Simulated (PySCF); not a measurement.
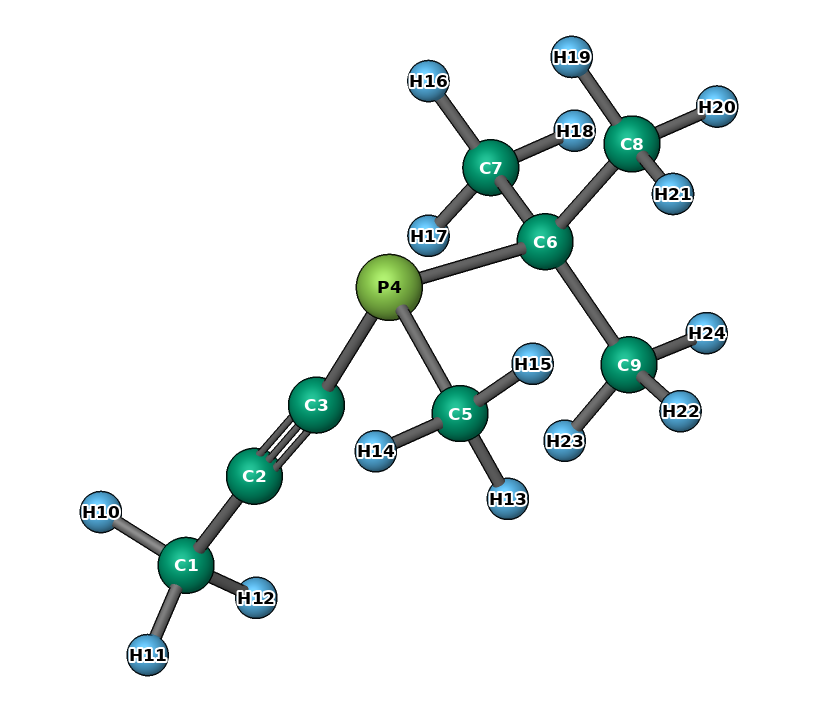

The questions are on isotropic NMR shieldings of the H atoms. The computed structure is the end point of a GFN2-xTB optimisation. No frequency run is at hand to confirm it as a minimum. Level of theory: GIAO PBE0/pcSseg-1 NMR shielding, non-relativistic, gas phase (PySCF 2.14.0).

> Which H atom is the most shielded (lowest chemical shift)?

H15 (30.88 ppm).

> Which H atom is the least shielded (highest chemical shift)?

H12 (29.53 ppm).

> How wide is the range of H shifts?

1.35 ppm.

List the isotropic NMR shieldings of the H atoms.

```csv
atom,σ (ppm)
H10,29.56
H11,29.57
H12,29.53
H13,30.25
H14,30.46
H15,30.88
H16,30.62
H17,30.00
H18,30.86
H19,30.63
H20,30.65
H21,30.70
H22,30.56
H23,29.84
H24,30.84
```

The geometry is semi-empirical. Around P such bond lengths and angles can be off by a tenth of an ångström or more and by several degrees, and values that hang on the shape move with them.

The PBE0/pcSseg-1 NMR shielding run behind this (24 atoms in its input) took 1.9 min of wall time on one thread of Arm Neoverse N1, with a peak memory of 1.1 GiB. The host was shared with other jobs, which can slow a run.
